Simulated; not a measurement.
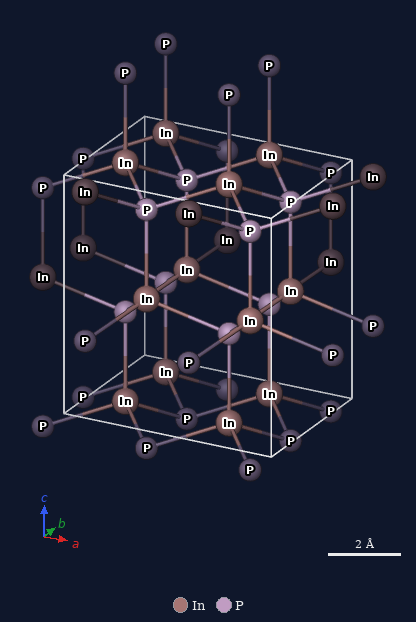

Fig. 1: The structure as given in the input (ball-and-stick view of the cell of the calculation, seen slightly off an axis; neighbours outside the cell are drawn fainter). An atom can appear more than once, as a periodic image. Near neighbours in the periodic cell (some may lie outside the picture): In has 4 P at 2.56 Å; P has 4 In at 2.56 Å.

Molecular dynamics, with input and output: InP (part 1 of 4)

System: InP (P6₃mc, 16 atoms in the cell).
Method: DFT, PBE, plane waves, PAW, no spin polarisation.

The structure was built on a prototype by a generator. The geometry comes from this level: r2SCAN. It belongs to a series of runs on one base structure; here: npt_langevin at 300 K.

Input file
```yaml
crystal:
  lattice:
    - [8.3405171879, 0.0, 0.0]
    - [-4.170258594, 7.2230997655, 0.0]
    - [0.0, 0.0, 6.8448796729]
  atoms:
    - { symbol: In, position: [0.1666666667, 0.3333333333, 0.0002475794] }
    - { symbol: In, position: [0.3333333333, 0.1666666667, 0.5002475794] }
    - { symbol: P, position: [0.1666666667, 0.3333333333, 0.3747524206] }
    - { symbol: P, position: [0.3333333333, 0.1666666667, 0.8747524206] }
    - { symbol: In, position: [0.1666666667, 0.8333333333, 0.0002475794] }
    - { symbol: In, position: [0.3333333333, 0.6666666667, 0.5002475794] }
    - { symbol: P, position: [0.1666666667, 0.8333333333, 0.3747524206] }
    - { symbol: P, position: [0.3333333333, 0.6666666667, 0.8747524206] }
    - { symbol: In, position: [0.6666666667, 0.3333333333, 0.0002475794] }
    - { symbol: In, position: [0.8333333333, 0.1666666667, 0.5002475794] }
    - { symbol: P, position: [0.6666666667, 0.3333333333, 0.3747524206] }
    - { symbol: P, position: [0.8333333333, 0.1666666667, 0.8747524206] }
    - { symbol: In, position: [0.6666666667, 0.8333333333, 0.0002475794] }
    - { symbol: In, position: [0.8333333333, 0.6666666667, 0.5002475794] }
    - { symbol: P, position: [0.6666666667, 0.8333333333, 0.3747524206] }
    - { symbol: P, position: [0.8333333333, 0.6666666667, 0.8747524206] }
kpoints:
  mp_grid: { grid: [3, 3, 2] }
hamiltonian:
  xc: pbe
scf:
  occupations: { method: fermi_dirac, width: 0.026 }
md:
  ensemble: npt_langevin
  temperature: 300
  timestep: 3.0
  n_steps: 40
  initial_velocities: maxwell_boltzmann
  seed: 9578
```

Run on 4 threads of Arm Neoverse V1, 112 GiB of memory available, shared host.

Launch command:
```bash
dft run input.yaml --threads 4 --pin off --max-ram 3686MiB --backend cpu --events-out ev --progress --plain --runs-dir out
```

The program's output
```
Warning: md: disabling space-group detection — thermal motion breaks the input geometry's symmetry, so no spatial operation reduces the k-mesh or symmetrises the density; time reversal is kept, so that k and −k are solved as one point where they differ and the mesh holds both, and exact exchange and, on two spinor components, a DFT+U term hold to it where the run has them: on two components no moment then forms, and a state that bears one, which a typed moment (crystal.atoms[].spin; refused beside efield: under a hybrid functional) reaches, can lie lower, under hf by electronvolts; crystal.symmetry.detect: false (a key that needs symmetry detection or time reversal refuses this as the deck is read) with time_reversal: false beside it drops time reversal too
Engine: dft, aarch64-unknown-linux-gnu
Pseudopotentials: kind: paw
Pseudopotential: In, paw, valence charge 13, recommended cutoff 420 eV (normal), In.paw
Pseudopotential: P, paw, valence charge 5, recommended cutoff 420 eV (normal), P.paw
Functional definition: PBE
  parameter kappa = 0.804
  parameter beta = 0.06672455060314922
  exchange = pbe_x(kappa = kappa, mu = beta*pi^2/3)
  correlation = pbe_c(beta = beta)
Crystal: 16 atoms, lattice volume = 412.366 Å³
Basis set: ecut = 420 eV (smoothed over ±3.0 %; plane waves to 437.0 eV, density to 1747.9 eV), 8621 PW (Γ), exchange–correlation on 120×120×96 points (8 copies of the dense FFT grid, shifted against one another)
Bands: 88, of which v1, the nominal top of the filled ones, is band 72 counted from 1 (71 counted from 0)
Symmetry: 1 space group operations
k-points: 10 of 18 (time reversal used)
Non-local potential: In, projectors of the file, l = 0: 2, l = 1: 2, l = 2: 2, l = 3: 2
Non-local potential: P, projectors of the file, l = 0: 2, l = 1: 2, l = 2: 2
PAW form: soft (Blöchl's): semilocal exchange-correlation on the pseudo side does not see the compensation charge
PAW one-centre angular grid: In, 590 points (default); XC on 64 Gauss nodes
PAW one-centre angular grid: P, 110 points (default); XC on 64 Gauss nodes
Initial density: superposition of atomic densities (neutral atoms: chi_scale 0, normalization atom), corrected by the library's trained network
Initial wavefunctions: pseudopotential atomic-orbital guess
Functional: x = pbe(κ = 0.804, μ = 0.2195149727645171), c = pbe(β = 0.06672455060314922)
SCF iter   1: F=—  HF=-50831.914952 eV  |F-HF|=—  |Δ(HF+E_count)|=         —  Δρ=1.65e-3  dr2=2.42e-2  ethr=1.77e-3  ⟨swp⟩=8.6  Hψ=4013  notcnv=0  defer=6
preconditioner: auto → Resta (q_TF=auto, 2.289 Å⁻¹)  ε∞=3.8  [insulator: Δε(μ)=0.631 eV  Ē_g=13.194 eV  σ=0.026 eV  W_gap=1.00  n_scr=70 (ndim 8)  ℏωp=21.9 eV  f_vac=0.034  D(μ)=0.00/eV (n_scr^D=0)  ε∞_Penn≈3.8]
SCF iter   2: F=—  HF=-50831.907404 eV  |F-HF|=—  |Δ(HF+E_count)|=   7.55e-3  Δρ=7.09e-4  dr2=4.22e-3  ethr=1.68e-5  ⟨swp⟩=3.0  Hψ=1982  notcnv=0  defer=78
SCF iter   3: F=—  HF=-50831.907067 eV  |F-HF|=—  |Δ(HF+E_count)|=   3.37e-4  Δρ=2.02e-4  dr2=2.62e-4  ethr=2.93e-6  ⟨swp⟩=2.0  Hψ=1091  notcnv=0  defer=78
SCF iter   4: F=—  HF=-50831.907269 eV  |F-HF|=—  |Δ(HF+E_count)|=   2.02e-4  Δρ=7.63e-5  dr2=4.80e-5  ethr=1.82e-7  ⟨swp⟩=2.0  Hψ=1098  notcnv=0  defer=78
SCF iter   5: F=—  HF=-50831.907307 eV  |F-HF|=—  |Δ(HF+E_count)|=   3.80e-5  Δρ=1.73e-5  dr2=1.61e-6  ethr=3.33e-8  ⟨swp⟩=3.0  Hψ=1801  notcnv=0  defer=78
SCF iter   6: F=—  HF=-50831.907178 eV  |F-HF|=—  |Δ(HF+E_count)|=   1.30e-4  Δρ=4.72e-6  dr2=1.58e-7  ethr=1.12e-9  ⟨swp⟩=3.2  Hψ=1809  notcnv=0  defer=78
SCF iter   7: F=—  HF=-50831.907178 eV  |F-HF|=—  |Δ(HF+E_count)|=   2.56e-7  Δρ=1.94e-6  dr2=3.20e-8  ethr=1.11e-11  ⟨swp⟩=5.4  Hψ=3300  notcnv=0
SCF iter   8: F=-50831.907178 eV  HF=-50831.907178 eV  |F-HF|=2.66e-9  |Δ(HF+E_count)|=   3.92e-8  Δρ=5.21e-7  dr2=1.97e-9  ethr=1.11e-11  ⟨swp⟩=5.0  Hψ=2830  notcnv=0
SCF 1 converged in 8 iterations: F = -50831.907178 eV  dr2 = 1.97e-9
  greatest PAW one-centre occupation: 0.981 electrons in one spin orbital (limit 2), on the In atom at site 4 (counted from 0), in its partial waves of l = 2
md step     0: t =     0.00 fs  T =   281.2 K  F+E_penalty+E_count = -50831.90717793 eV  E_kin = 0.581670 eV  conserved = -50831.48118636 eV  P_inst = 1.7274 GPa  V = 412.3656 Å³  selection 1  (8 SCF iters)
Crystal: 16 atoms, lattice volume = 412.338 Å³
Basis set: ecut = 420 eV (smoothed over ±3.0 %; plane waves to 437.0 eV, density to 1747.9 eV), 8597 PW (Γ), exchange–correlation on 120×120×96 points (8 copies of the dense FFT grid, shifted against one another)
Initial density: handed on by an earlier stage of this run
Initial wavefunctions: those handed on with the density
iter 1 solved again at ethr=2.01e-6 eV; its pass at ethr=3.10e-3 eV (dr2=2.89e-3 eV) is discarded
SCF iter   1: F=—  HF=-50831.895174 eV  |F-HF|=—  |Δ(HF+E_count)|=         —  Δρ=7.94e-4  dr2=2.93e-3  ethr=2.01e-6  ⟨swp⟩=4.9  Hψ=4913  notcnv=0  defer=2
preconditioner: auto → Resta (q_TF=auto, 2.290 Å⁻¹)  ε∞=3.8  [insulator: Δε(μ)=0.641 eV  Ē_g=13.180 eV  σ=0.026 eV  W_gap=1.00  n_scr=70 (ndim 8)  ℏωp=21.9 eV  f_vac=0.031  D(μ)=0.00/eV (n_scr^D=0)  ε∞_Penn≈3.8]
SCF iter   2: F=—  HF=-50831.894714 eV  |F-HF|=—  |Δ(HF+E_count)|=   4.61e-4  Δρ=4.12e-4  dr2=5.76e-4  ethr=2.01e-6  ⟨swp⟩=2.1  Hψ=1148  notcnv=0  defer=1
SCF iter   3: F=—  HF=-50831.894686 eV  |F-HF|=—  |Δ(HF+E_count)|=   2.79e-5  Δρ=9.67e-5  dr2=3.42e-5  ethr=4.00e-7  ⟨swp⟩=2.1  Hψ=1053  notcnv=0  defer=1
SCF iter   4: F=—  HF=-50831.894674 eV  |F-HF|=—  |Δ(HF+E_count)|=   1.22e-5  Δρ=1.74e-5  dr2=2.10e-6  ethr=2.37e-8  ⟨swp⟩=2.5  Hψ=1488  notcnv=0  defer=1
SCF iter   5: F=—  HF=-50831.894535 eV  |F-HF|=—  |Δ(HF+E_count)|=   1.38e-4  Δρ=6.52e-6  dr2=2.27e-7  ethr=1.46e-9  ⟨swp⟩=2.7  Hψ=1520  notcnv=0  defer=1
SCF iter   6: F=—  HF=-50831.894536 eV  |F-HF|=—  |Δ(HF+E_count)|=   2.29e-7  Δρ=1.79e-6  dr2=1.87e-8  ethr=1.58e-10  ⟨swp⟩=2.0  Hψ=1207  notcnv=0  defer=1
SCF iter   7: F=-50831.894536 eV  HF=-50831.894536 eV  |F-HF|=9.24e-10  |Δ(HF+E_count)|=   1.94e-8  Δρ=4.49e-7  dr2=1.13e-9  ethr=1.11e-11  ⟨swp⟩=5.0  Hψ=2789  notcnv=0
SCF 2 converged in 7 iterations: F = -50831.894536 eV  dr2 = 1.13e-9
md step     1: t =     3.00 fs  T =   317.8 K  F+E_penalty+E_count = -50831.89453573 eV  E_kin = 0.657233 eV  conserved = -50831.48150614 eV  P_inst = 1.7620 GPa  V = 412.3382 Å³  selection 1  (7 SCF iters)
[... from here on the SCF iterations and repeated set-up lines of each step are left out, up to the last step ...]
SCF 3 converged in 7 iterations: F = -50831.857969 eV  dr2 = 1.17e-9
md step     2: t =     6.00 fs  T =   294.4 K  F+E_penalty+E_count = -50831.85796865 eV  E_kin = 0.608875 eV  conserved = -50831.48112835 eV  P_inst = 1.7807 GPa  V = 412.3204 Å³  selection 1  (7 SCF iters)
SCF 4 converged in 6 iterations: F = -50831.807880 eV  dr2 = 1.27e-8
md step     3: t =     9.00 fs  T =   237.0 K  F+E_penalty+E_count = -50831.80787995 eV  E_kin = 0.490147 eV  conserved = -50831.48039036 eV  P_inst = 1.7614 GPa  V = 412.4943 Å³  selection 1  (6 SCF iters)
SCF 5 converged in 6 iterations: F = -50831.750179 eV  dr2 = 1.46e-8
md step     4: t =    12.00 fs  T =   234.1 K  F+E_penalty+E_count = -50831.75017870 eV  E_kin = 0.484166 eV  conserved = -50831.48031263 eV  P_inst = 1.7344 GPa  V = 412.9445 Å³  selection 1  (6 SCF iters)
SCF 6 converged in 5 iterations: F = -50831.685704 eV  dr2 = 4.57e-9
md step     5: t =    15.00 fs  T =   213.2 K  F+E_penalty+E_count = -50831.68570391 eV  E_kin = 0.440914 eV  conserved = -50831.47984603 eV  P_inst = 1.6883 GPa  V = 413.4805 Å³  selection 1  (5 SCF iters)
SCF 7 converged in 5 iterations: F = -50831.624972 eV  dr2 = 5.21e-9
md step     6: t =    18.00 fs  T =   165.5 K  F+E_penalty+E_count = -50831.62497154 eV  E_kin = 0.342239 eV  conserved = -50831.47933077 eV  P_inst = 1.6275 GPa  V = 413.9914 Å³  selection 1  (5 SCF iters)
SCF 8 converged in 5 iterations: F = -50831.575337 eV  dr2 = 7.75e-9
md step     7: t =    21.00 fs  T =   137.4 K  F+E_penalty+E_count = -50831.57533698 eV  E_kin = 0.284067 eV  conserved = -50831.47894373 eV  P_inst = 1.5804 GPa  V = 414.4222 Å³  selection 1  (5 SCF iters)
SCF 9 converged in 5 iterations: F = -50831.538519 eV  dr2 = 6.11e-9
md step     8: t =    24.00 fs  T =   114.9 K  F+E_penalty+E_count = -50831.53851903 eV  E_kin = 0.237665 eV  conserved = -50831.47902344 eV  P_inst = 1.5343 GPa  V = 414.8030 Å³  selection 1  (5 SCF iters)
SCF 10 converged in 5 iterations: F = -50831.516979 eV  dr2 = 1.22e-8
md step     9: t =    27.00 fs  T =   110.2 K  F+E_penalty+E_count = -50831.51697881 eV  E_kin = 0.227947 eV  conserved = -50831.47904447 eV  P_inst = 1.4666 GPa  V = 415.3142 Å³  selection 1  (5 SCF iters)
SCF 11 converged in 6 iterations: F = -50831.512262 eV  dr2 = 9.90e-9
md step    10: t =    30.00 fs  T =   118.5 K  F+E_penalty+E_count = -50831.51226187 eV  E_kin = 0.245030 eV  conserved = -50831.47936156 eV  P_inst = 1.3621 GPa  V = 416.0371 Å³  selection 1  (6 SCF iters)
SCF 12 converged in 5 iterations: F = -50831.526855 eV  dr2 = 7.25e-9
md step    11: t =    33.00 fs  T =   117.8 K  F+E_penalty+E_count = -50831.52685512 eV  E_kin = 0.243709 eV  conserved = -50831.47944643 eV  P_inst = 1.2055 GPa  V = 416.9804 Å³  selection 1  (5 SCF iters)
SCF 13 converged in 5 iterations: F = -50831.558832 eV  dr2 = 5.67e-9
md step    12: t =    36.00 fs  T =   125.5 K  F+E_penalty+E_count = -50831.55883195 eV  E_kin = 0.259581 eV  conserved = -50831.47954538 eV  P_inst = 1.0238 GPa  V = 418.0187 Å³  selection 1  (5 SCF iters)
SCF 14 converged in 5 iterations: F = -50831.601264 eV  dr2 = 4.17e-9
md step    13: t =    39.00 fs  T =   131.9 K  F+E_penalty+E_count = -50831.60126357 eV  E_kin = 0.272821 eV  conserved = -50831.47998147 eV  P_inst = 0.8188 GPa  V = 419.1627 Å³  selection 1  (5 SCF iters)
SCF 15 converged in 5 iterations: F = -50831.646672 eV  dr2 = 7.18e-9
md step    14: t =    42.00 fs  T =   153.6 K  F+E_penalty+E_count = -50831.64667197 eV  E_kin = 0.317700 eV  conserved = -50831.48022886 eV  P_inst = 0.5984 GPa  V = 420.4733 Å³  selection 1  (5 SCF iters)
SCF 16 converged in 5 iterations: F = -50831.685943 eV  dr2 = 4.10e-9
md step    15: t =    45.00 fs  T =   189.3 K  F+E_penalty+E_count = -50831.68594335 eV  E_kin = 0.391587 eV  conserved = -50831.48057406 eV  P_inst = 0.3796 GPa  V = 421.8700 Å³  selection 1  (5 SCF iters)
SCF 17 converged in 5 iterations: F = -50831.718714 eV  dr2 = 8.34e-9
md step    16: t =    48.00 fs  T =   184.1 K  F+E_penalty+E_count = -50831.71871392 eV  E_kin = 0.380825 eV  conserved = -50831.48061977 eV  P_inst = 0.1496 GPa  V = 423.2601 Å³  selection 1  (5 SCF iters)
SCF 18 converged in 5 iterations: F = -50831.747779 eV  dr2 = 8.49e-9
md step    17: t =    51.00 fs  T =   207.6 K  F+E_penalty+E_count = -50831.74777850 eV  E_kin = 0.429248 eV  conserved = -50831.48079370 eV  P_inst = -0.0444 GPa  V = 424.5516 Å³  selection 1  (5 SCF iters)
SCF 19 converged in 5 iterations: F = -50831.770158 eV  dr2 = 7.52e-9
md step    18: t =    54.00 fs  T =   232.1 K  F+E_penalty+E_count = -50831.77015840 eV  E_kin = 0.479963 eV  conserved = -50831.48102747 eV  P_inst = -0.2098 GPa  V = 425.6890 Å³  selection 1  (5 SCF iters)
SCF 20 converged in 5 iterations: F = -50831.780057 eV  dr2 = 7.09e-9
md step    19: t =    57.00 fs  T =   232.3 K  F+E_penalty+E_count = -50831.78005728 eV  E_kin = 0.480434 eV  conserved = -50831.48097039 eV  P_inst = -0.3709 GPa  V = 426.7917 Å³  selection 1  (5 SCF iters)
SCF 21 converged in 7 iterations: F = -50831.779033 eV  dr2 = 2.00e-9
md step    20: t =    60.00 fs  T =   268.6 K  F+E_penalty+E_count = -50831.77903270 eV  E_kin = 0.555568 eV  conserved = -50831.48112307 eV  P_inst = -0.5005 GPa  V = 427.8844 Å³  selection 1  (7 SCF iters)
SCF 22 converged in 5 iterations: F = -50831.766538 eV  dr2 = 6.47e-9
md step    21: t =    63.00 fs  T =   266.3 K  F+E_penalty+E_count = -50831.76653757 eV  E_kin = 0.550717 eV  conserved = -50831.48108905 eV  P_inst = -0.6243 GPa  V = 428.8656 Å³  selection 1  (5 SCF iters)
SCF 23 converged in 5 iterations: F = -50831.741136 eV  dr2 = 4.76e-9
md step    22: t =    66.00 fs  T =   249.8 K  F+E_penalty+E_count = -50831.74113587 eV  E_kin = 0.516576 eV  conserved = -50831.48089663 eV  P_inst = -0.7217 GPa  V = 429.6736 Å³  selection 1  (5 SCF iters)
SCF 24 converged in 5 iterations: F = -50831.707694 eV  dr2 = 4.93e-9
md step    23: t =    69.00 fs  T =   227.7 K  F+E_penalty+E_count = -50831.70769415 eV  E_kin = 0.470945 eV  conserved = -50831.48066942 eV  P_inst = -0.7808 GPa  V = 430.2282 Å³  selection 1  (5 SCF iters)
SCF 25 converged in 5 iterations: F = -50831.667819 eV  dr2 = 1.03e-8
md step    24: t =    72.00 fs  T =   212.9 K  F+E_penalty+E_count = -50831.66781898 eV  E_kin = 0.440305 eV  conserved = -50831.48017161 eV  P_inst = -0.8188 GPa  V = 430.6877 Å³  selection 1  (5 SCF iters)
SCF 26 converged in 5 iterations: F = -50831.629767 eV  dr2 = 8.40e-9
md step    25: t =    75.00 fs  T =   182.9 K  F+E_penalty+E_count = -50831.62976694 eV  E_kin = 0.378284 eV  conserved = -50831.47965216 eV  P_inst = -0.8715 GPa  V = 431.1756 Å³  selection 1  (5 SCF iters)
SCF 27 converged in 5 iterations: F = -50831.597894 eV  dr2 = 1.20e-8
md step    26: t =    78.00 fs  T =   172.1 K  F+E_penalty+E_count = -50831.59789414 eV  E_kin = 0.355956 eV  conserved = -50831.47950983 eV  P_inst = -0.9206 GPa  V = 431.6575 Å³  selection 1  (5 SCF iters)
SCF 28 converged in 5 iterations: F = -50831.572724 eV  dr2 = 6.80e-9
md step    27: t =    81.00 fs  T =   151.5 K  F+E_penalty+E_count = -50831.57272448 eV  E_kin = 0.313368 eV  conserved = -50831.47935787 eV  P_inst = -0.9803 GPa  V = 432.1432 Å³  selection 1  (5 SCF iters)
SCF 29 converged in 5 iterations: F = -50831.553274 eV  dr2 = 1.12e-8
md step    28: t =    84.00 fs  T =   164.3 K  F+E_penalty+E_count = -50831.55327410 eV  E_kin = 0.339799 eV  conserved = -50831.47949087 eV  P_inst = -1.0382 GPa  V = 432.7323 Å³  selection 1  (5 SCF iters)
SCF 30 converged in 5 iterations: F = -50831.535166 eV  dr2 = 4.67e-9
md step    29: t =    87.00 fs  T =   183.1 K  F+E_penalty+E_count = -50831.53516648 eV  E_kin = 0.378772 eV  conserved = -50831.47966995 eV  P_inst = -1.1001 GPa  V = 433.3666 Å³  selection 1  (5 SCF iters)
SCF 31 converged in 6 iterations: F = -50831.520512 eV  dr2 = 1.23e-8
md step    30: t =    90.00 fs  T =   188.0 K  F+E_penalty+E_count = -50831.52051238 eV  E_kin = 0.388832 eV  conserved = -50831.47959811 eV  P_inst = -1.1635 GPa  V = 433.9176 Å³  selection 1  (6 SCF iters)
SCF 32 converged in 5 iterations: F = -50831.511154 eV  dr2 = 4.13e-9
md step    31: t =    93.00 fs  T =   174.4 K  F+E_penalty+E_count = -50831.51115371 eV  E_kin = 0.360744 eV  conserved = -50831.47969615 eV  P_inst = -1.2240 GPa  V = 434.3327 Å³  selection 1  (5 SCF iters)
SCF 33 converged in 5 iterations: F = -50831.511072 eV  dr2 = 6.43e-9
md step    32: t =    96.00 fs  T =   203.5 K  F+E_penalty+E_count = -50831.51107155 eV  E_kin = 0.420854 eV  conserved = -50831.48003417 eV  P_inst = -1.2670 GPa  V = 434.7140 Å³  selection 1  (5 SCF iters)
SCF 34 converged in 5 iterations: F = -50831.517588 eV  dr2 = 7.20e-9
md step    33: t =    99.00 fs  T =   245.5 K  F+E_penalty+E_count = -50831.51758844 eV  E_kin = 0.507659 eV  conserved = -50831.48033653 eV  P_inst = -1.3063 GPa  V = 435.0704 Å³  selection 1  (5 SCF iters)
SCF 35 converged in 5 iterations: F = -50831.521463 eV  dr2 = 4.59e-9
md step    34: t =   102.00 fs  T =   254.5 K  F+E_penalty+E_count = -50831.52146270 eV  E_kin = 0.526319 eV  conserved = -50831.48024019 eV  P_inst = -1.3520 GPa  V = 435.3620 Å³  selection 1  (5 SCF iters)
SCF 36 converged in 5 iterations: F = -50831.521447 eV  dr2 = 8.92e-9
md step    35: t =   105.00 fs  T =   266.0 K  F+E_penalty+E_count = -50831.52144679 eV  E_kin = 0.550100 eV  conserved = -50831.48018387 eV  P_inst = -1.3871 GPa  V = 435.5861 Å³  selection 1  (5 SCF iters)
SCF 37 converged in 5 iterations: F = -50831.521422 eV  dr2 = 8.01e-9
md step    36: t =   108.00 fs  T =   268.6 K  F+E_penalty+E_count = -50831.52142203 eV  E_kin = 0.555459 eV  conserved = -50831.48031913 eV  P_inst = -1.3946 GPa  V = 435.5427 Å³  selection 1  (5 SCF iters)
SCF 38 converged in 5 iterations: F = -50831.521525 eV  dr2 = 1.03e-8
md step    37: t =   111.00 fs  T =   252.9 K  F+E_penalty+E_count = -50831.52152517 eV  E_kin = 0.523083 eV  conserved = -50831.48032714 eV  P_inst = -1.3763 GPa  V = 435.2167 Å³  selection 1  (5 SCF iters)
SCF 39 converged in 5 iterations: F = -50831.521128 eV  dr2 = 7.90e-9
md step    38: t =   114.00 fs  T =   255.4 K  F+E_penalty+E_count = -50831.52112843 eV  E_kin = 0.528127 eV  conserved = -50831.48045300 eV  P_inst = -1.3204 GPa  V = 434.6795 Å³  selection 1  (5 SCF iters)
SCF 40 converged in 5 iterations: F = -50831.514803 eV  dr2 = 3.76e-9
md step    39: t =   117.00 fs  T =   262.9 K  F+E_penalty+E_count = -50831.51480321 eV  E_kin = 0.543650 eV  conserved = -50831.48047544 eV  P_inst = -1.2426 GPa  V = 434.0299 Å³  selection 1  (5 SCF iters)
Crystal: 16 atoms, lattice volume = 433.222 Å³
iter 1 solved again at ethr=1.46e-6 eV; its pass at ethr=3.10e-3 eV (dr2=2.10e-3 eV) is discarded
```

The PBE dynamics run behind this (16 atoms in its input) took 6.9 min of wall time on 4 threads of Arm Neoverse V1. The machine was shared with other jobs. The program was a development build.
